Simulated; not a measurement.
# CH6AlNOSi: molecular dynamics, part 2 of 2

Aim: follow the molecule's vibrations and see whether its bonds hold. The start is relaxed first. Runs: 150 steps of 1 fs under a Nosé-Hoover thermostat, set from 3000 K to 9000 K by a schedule; 150 steps of 1 fs at constant energy, with velocities drawn for 700 K. SMILES of the start: O[SiH]1C[NH][AlH]1.

UKS PBE0/STO-3G. Earlier steps stand in the parts before.

## (7) Run 2

150 steps of 1 fs at constant energy, with velocities drawn for 700 K, from the relaxed start.

input.yaml

```yaml
crystal:
  periodic: [false, false, false]
  atoms:
    - { symbol: O, position_ang: [-2.233994, 0.565752, 0.555726] }
    - { symbol: Si, position_ang: [-0.656676, 0.795927, -0.118833] }
    - { symbol: C, position_ang: [0.607016, -0.148953, 0.959854] }
    - { symbol: "N", position_ang: [1.197355, -0.99559, -0.126313] }
    - { symbol: Al, position_ang: [0.337796, -0.617392, -1.587074] }
    - { symbol: H, position_ang: [-2.806327, 1.210822, 0.014425] }
    - { symbol: H, position_ang: [-0.369737, 2.225459, -0.116138] }
    - { symbol: H, position_ang: [0.140982, -0.753834, 1.760151] }
    - { symbol: H, position_ang: [1.362562, 0.492541, 1.450052] }
    - { symbol: H, position_ang: [1.963562, -1.628043, 0.183395] }
    - { symbol: H, position_ang: [0.522861, -1.203488, -2.954644] }
magnetization:
  spin_polarized: true
basis:
  gaussian: { orbitals: STO-3G }
hamiltonian:
  xc: pbe0
md:
  timestep: 1.0
  n_steps: 150
  ensemble: nve
  temperature: 700.0
  initial_velocities: maxwell_boltzmann
  seed: 565417
```

Started as:

```console
$ dft run input.yaml --threads 1 --pin off --max-ram 2048MiB --backend cpu --events-out ev --progress --plain --runs-dir out
```

Log (excerpt; [...] marks lines left out):

```text
Warning: RAYON_NUM_THREADS=1 ignored (pool sized by the plan → 1); use --threads N
[...]
Functional definition: PBE0
[...]
544 factors; integrals over basis functions are off by at most 1.5e-5 eV
[...]
mean field -18904.04500045 eV, -694.7108401446 hartree, gradient 1.1e-5 eV, S^2 0.000000; 0 other end points of the search recorded, 0 dependent functions left out
[...]
reference -18904.04501941 eV, -694.7108408415 hartree; 27, 27 occupied and 12, 12 virtual orbitals, 544 factors
md step     0: t =     0.00 fs  T =   700.0 K  F+E_penalty+E_count = -18904.04500045 eV  E_kin = 0.814338 eV  conserved = -18903.23066246 eV  (26 SCF iters)
[...]
md step    18: t =    18.00 fs  T =   339.1 K  F+E_penalty+E_count = -18903.61544928 eV  E_kin = 0.394536 eV  conserved = -18903.22091337 eV  (27 SCF iters)
[...]
md step    36: t =    36.00 fs  T =   349.1 K  F+E_penalty+E_count = -18903.61939413 eV  E_kin = 0.406070 eV  conserved = -18903.21332432 eV  (28 SCF iters)
[...]
md step    54: t =    54.00 fs  T =   371.3 K  F+E_penalty+E_count = -18903.64560178 eV  E_kin = 0.431946 eV  conserved = -18903.21365556 eV  (28 SCF iters)
[...]
md step    72: t =    72.00 fs  T =   337.7 K  F+E_penalty+E_count = -18903.60347311 eV  E_kin = 0.392863 eV  conserved = -18903.21061045 eV  (28 SCF iters)
md step    73: t =    73.00 fs  T =   283.7 K  F+E_penalty+E_count = -18903.53585875 eV  E_kin = 0.330057 eV  conserved = -18903.20580199 eV  (29 SCF iters)
md step    74: t =    74.00 fs  T =   315.8 K  F+E_penalty+E_count = -18903.57611117 eV  E_kin = 0.367366 eV  conserved = -18903.20874547 eV  (28 SCF iters)
```

## (8) More of the same log: dynamics from the start

The log, continued (excerpt; [...] marks lines left out):

```text
md step    75: t =    75.00 fs  T =   395.3 K  F+E_penalty+E_count = -18903.67816932 eV  E_kin = 0.459905 eV  conserved = -18903.21826446 eV  (28 SCF iters)
[...]
md step    94: t =    94.00 fs  T =   363.7 K  F+E_penalty+E_count = -18903.64398779 eV  E_kin = 0.423088 eV  conserved = -18903.22089932 eV  (28 SCF iters)
[...]
md step   113: t =   113.00 fs  T =   283.9 K  F+E_penalty+E_count = -18903.53055680 eV  E_kin = 0.330279 eV  conserved = -18903.20027747 eV  (28 SCF iters)
[...]
md step   132: t =   132.00 fs  T =   492.2 K  F+E_penalty+E_count = -18903.79518027 eV  E_kin = 0.572590 eV  conserved = -18903.22259052 eV  (27 SCF iters)
[...]
md step   149: t =   149.00 fs  T =   173.7 K  F+E_penalty+E_count = -18903.40927338 eV  E_kin = 0.202097 eV  conserved = -18903.20717610 eV  (28 SCF iters)
[...]
Atom 1 at    -0.672033     0.824930    -0.114355 Å, force     0.143419    -2.020436     0.415425 eV/Å
Atom 2 at     0.778009    -0.082449     0.910580 Å, force    -2.206873     1.216200     0.543467 eV/Å
Atom 3 at     1.113607    -1.144375    -0.065588 Å, force    -0.469752     1.467020    -1.506926 eV/Å
Atom 4 at     0.339777    -0.593662    -1.560514 Å, force     0.734909    -0.288901    -1.005658 eV/Å
Atom 5 at    -2.696186     1.427211     0.416810 Å, force    -0.123333     0.054849     0.078279 eV/Å
Atom 6 at    -0.607551     2.232260    -0.106631 Å, force     0.479773     1.235815    -0.020729 eV/Å
Atom 7 at     0.418199    -0.487893     1.854108 Å, force    -0.344422    -0.486456     0.604544 eV/Å
Atom 8 at     1.455534     0.731029     1.253125 Å, force     0.946275    -0.636285    -0.847062 eV/Å
Atom 9 at     1.892274    -1.774755     0.145439 Å, force     0.690938    -0.357542     0.485968 eV/Å
Atom 10 at     0.728231    -0.892650    -3.053168 Å, force    -0.427628     0.014260     1.321040 eV/Å
Dipole moment:     0.100207     0.157818    -0.311579 e Å
```

Run time: 9.8 min. Hardware: 1 thread of Arm Neoverse V1, shared host; peak memory 0.14 GiB.

## (9) What the atoms did

One step in 8; energies are changes from step 0:

```csv
time (fs),T (K),potential energy change (meV/atom),total energy change (meV/atom)
0.0,700,0.0,0.00
8.0,336,39.5,1.01
16.0,245,51.0,2.88
24.0,294,45.3,2.36
32.0,305,42.7,0.98
40.0,487,22.9,0.40
48.0,293,44.5,1.48
56.0,222,52.9,2.32
64.0,359,38.2,2.16
72.0,338,40.1,1.82
80.0,400,32.7,0.94
88.0,376,34.8,0.54
96.0,248,49.5,1.72
104.0,388,35.6,2.58
112.0,296,44.5,1.75
120.0,498,21.7,0.26
128.0,482,24.2,1.14
136.0,282,46.4,2.19
144.0,371,36.9,2.08
150.0,235,50.0,0.81
```

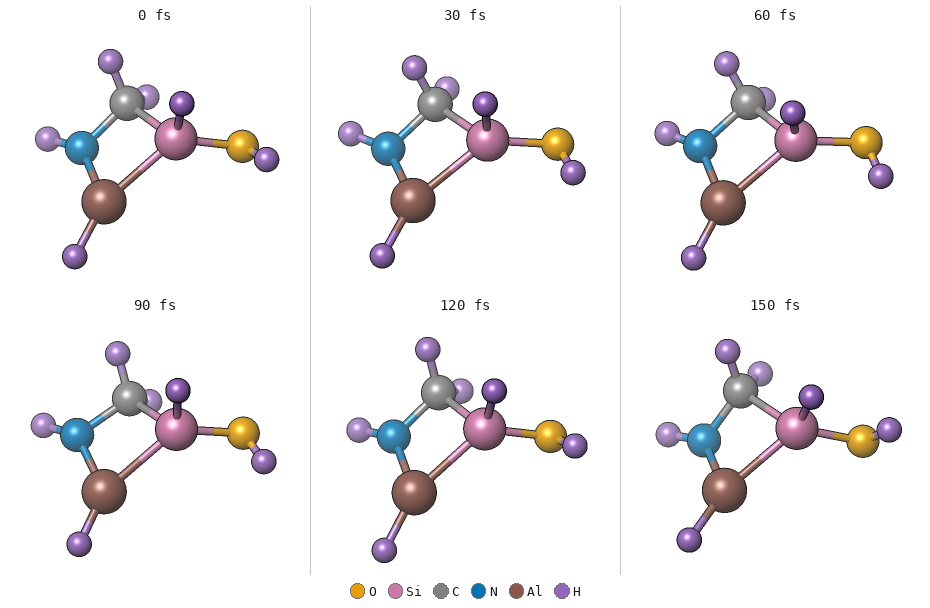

Six frames of the run, seen from a chosen angle. Sticks join atoms within a bonding distance in each frame.

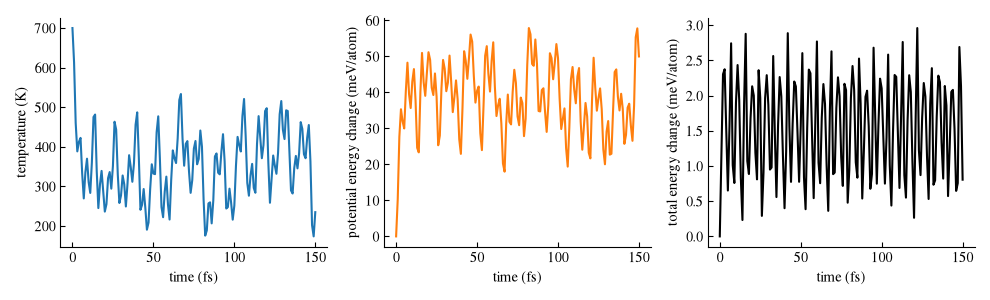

Traces against time; each panel has its own scale.

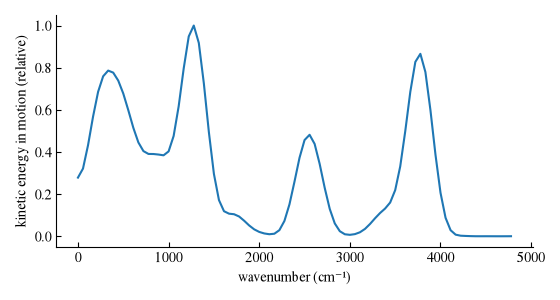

Power spectrum of the mass-weighted velocities; a run of 150 fs resolves no finer than about 440 cm⁻¹.

Maxima of the velocity power spectrum (cm⁻¹, relative height; resolution about 440 cm⁻¹): 330 (79), 1280 (100), 2560 (48), 3780 (87).

## (10) Frames from the trajectory

Positions (Å) and forces (eV/Å):

```xyz
11
time_fs=19.0 T=287 dE=0.4994
O    -2.329    0.686    0.558    1.028   -0.520    0.451
Si   -0.705    0.758   -0.108    0.287   -0.550    0.172
C     0.707   -0.199    0.919   -2.271    0.882    1.400
N     1.265   -1.032   -0.143    2.725   -1.306   -0.901
Al    0.353   -0.613   -1.549   -0.064   -0.037   -1.869
H    -2.883    1.106   -0.173   -0.182    0.271   -0.469
H    -0.379    2.183   -0.240    0.076   -0.229    0.252
H     0.290   -0.842    1.723    0.032    0.383    0.173
H     1.301    0.593    1.415    0.814   -0.507   -0.225
H     2.177   -1.635    0.029   -2.286    1.665    0.090
H     0.621   -0.928   -3.038   -0.161   -0.053    0.925
11
time_fs=38.0 T=358 dE=0.4194
O    -2.311    0.760    0.553    0.060   -0.523    0.286
Si   -0.702    0.679   -0.067    0.316    0.930   -0.550
C     0.634   -0.157    0.959    0.992   -0.709    0.670
N     1.265   -0.975   -0.165    2.306   -1.035    1.731
Al    0.361   -0.614   -1.612   -0.218    0.348    1.555
H    -2.820    1.007   -0.288   -0.272    0.060   -0.139
H    -0.248    2.060    0.000   -0.067    0.187   -0.379
H     0.295   -0.782    1.828    0.257    0.242   -0.580
H     1.388    0.578    1.366   -0.691   -0.539   -0.155
H     2.217   -1.490    0.166   -2.835    1.463   -1.203
H     0.575   -1.153   -2.937    0.151   -0.425   -1.237
11
time_fs=56.0 T=222 dE=0.5814
O    -2.286    0.747    0.573    0.379   -0.219   -0.194
Si   -0.673    0.686   -0.086   -0.358    1.500   -0.164
C     0.594   -0.200    1.032    1.831    0.473   -0.572
N     1.244   -0.889   -0.165    2.886   -2.015    2.241
Al    0.350   -0.621   -1.630   -0.149   -1.031   -0.797
H    -2.846    0.896   -0.267   -0.011    0.024    0.094
H    -0.262    2.108   -0.310   -0.187   -0.714    0.441
H     0.220   -0.889    1.815   -0.258   -0.160   -0.422
H     1.448    0.357    1.546   -1.502    0.073   -0.447
H     2.177   -1.408    0.197   -2.512    1.210   -1.500
H     0.535   -1.343   -3.019   -0.120    0.858    1.318
11
time_fs=75.0 T=395 dE=0.3668
O    -2.226    0.682    0.592   -0.886   -0.113   -0.129
Si   -0.675    0.768   -0.134   -0.097   -0.711    0.063
C     0.552   -0.240    0.926   -0.766    0.942    1.950
N     1.320   -0.887   -0.148    1.272   -0.803   -0.765
Al    0.320   -0.653   -1.563    0.415    0.683    0.976
H    -2.905    0.852   -0.160    0.521   -0.062    0.305
H    -0.255    2.124   -0.001    0.283    0.796   -0.248
H     0.011   -0.975    1.537   -0.171   -0.298    0.272
H     1.043    0.426    1.696    0.518   -0.760   -1.031
H     2.152   -1.516    0.108   -1.238    0.934   -0.014
H     0.575   -1.091   -2.911    0.149   -0.608   -1.379
11
time_fs=94.0 T=364 dE=0.4010
O    -2.220    0.599    0.611    0.052    0.414   -0.498
Si   -0.670    0.845   -0.148    0.586   -0.802   -0.021
C     0.525   -0.257    0.926    0.015    1.800    0.978
N     1.317   -0.897   -0.155   -1.312    1.366   -0.627
Al    0.338   -0.668   -1.549   -0.724    0.575   -1.788
H    -2.887    0.925   -0.095    0.176   -0.033    0.215
H    -0.257    2.287   -0.191   -0.369   -0.905    0.297
H    -0.046   -0.978    1.507   -0.538   -0.600    0.277
H     1.065    0.331    1.718    0.383   -0.485   -0.875
H     1.984   -1.595    0.093    1.629   -1.534    1.045
H     0.396   -1.224   -2.994    0.103    0.204    0.999
11
time_fs=112.0 T=296 dE=0.4890
O    -2.193    0.555    0.576   -0.295   -0.119   -0.139
Si   -0.643    0.806   -0.136   -0.376   -0.677    0.468
C     0.528   -0.165    0.992    2.341    0.164   -1.185
N     1.242   -0.935   -0.127   -3.574    2.228   -0.801
Al    0.327   -0.623   -1.609    0.687   -0.965    0.706
H    -2.802    1.143    0.012   -0.078    0.016    0.013
H    -0.449    2.203   -0.084    0.412    1.236   -0.172
H     0.001   -0.775    1.706   -0.887   -1.147    0.314
H     1.349    0.243    1.619   -0.577    1.009   -0.219
H     1.885   -1.552    0.287    2.403   -2.372    0.774
H     0.419   -1.532   -2.832   -0.057    0.627    0.240
11
time_fs=131.0 T=420 dE=0.3525
O    -2.220    0.517    0.515    0.090   -0.348    0.385
Si   -0.639    0.778   -0.109   -0.174    1.763   -0.511
C     0.619   -0.088    0.977    1.538    0.458   -0.621
N     1.115   -1.014   -0.112   -2.554    2.189   -0.103
Al    0.337   -0.609   -1.595   -0.537    0.540    0.683
H    -2.749    1.313    0.207   -0.289    0.513   -0.240
H    -0.273    2.241   -0.157   -0.579   -0.967    0.142
H     0.286   -0.589    1.876   -0.634   -0.767    0.493
H     1.436    0.590    1.360   -0.500   -0.372   -0.558
H     1.875   -1.542    0.172    3.448   -2.592    1.169
H     0.536   -1.118   -2.948    0.190   -0.417   -0.840
11
time_fs=150.0 T=235 dE=0.5499
O    -2.289    0.499    0.476    0.577   -0.199   -0.068
Si   -0.672    0.825   -0.114    0.143   -2.020    0.415
C     0.778   -0.082    0.911   -2.207    1.216    0.543
N     1.114   -1.144   -0.066   -0.470    1.467   -1.507
Al    0.340   -0.594   -1.560    0.735   -0.289   -1.006
H    -2.696    1.427    0.417   -0.123    0.055    0.078
H    -0.608    2.232   -0.107    0.480    1.236   -0.021
H     0.418   -0.488    1.854   -0.344   -0.486    0.605
H     1.456    0.731    1.253    0.946   -0.636   -0.847
H     1.892   -1.775    0.145    0.691   -0.357    0.486
H     0.728   -0.893   -3.053   -0.428    0.014    1.321
```

Reading of run 2. The temperature starts at 700 K and averages 358 K in the second half, where it ranges from 174 to 521 K; a mean near half the start is what vibrations about a minimum give, since they share energy equally between motion and strain. The total energy strays from its start by at most 2.96 meV/atom, 7.9 % of the mean kinetic energy, which is poor: the step of 1 fs is too long for the fastest motion. The bonding pattern survives the run.

## (11) Summary of results

This closing draws on all 2 parts.

| quantity | value |
| --- | --- |
| relaxation of the start | 11 moves, 1.747 eV lower |
| run 1: length | 150 steps of 1 fs |
| run 1: temperature, first and last step | 3000 and 2670 K |
| run 1: temperature, second half | mean 2065 K, from 823 to 3030 K |
| run 1: potential energy, second half | +222 meV/atom from this run's first step |
| run 1: largest change of the conserved energy | 8.98 meV/atom |
| run 1: bonds formed or broken | 0 |
| run 2: length | 150 steps of 1 fs |
| run 2: temperature, first and last step | 700 and 235 K |
| run 2: temperature, second half | mean 358 K, from 174 to 521 K |
| run 2: potential energy, second half | +38 meV/atom from this run's first step |
| run 2: largest change of the total energy | 2.96 meV/atom |
| run 2: bonds formed or broken | 0 |

What this shows: Mean temperatures of the second halves: 2065 K, 358 K. No bond formed or broke in any run. Averages from a run of 150 fs with 11 atoms are rough. The nuclei move classically, without zero-point motion, which matters most for hydrogen. The basis is very small, so the numbers are rough.
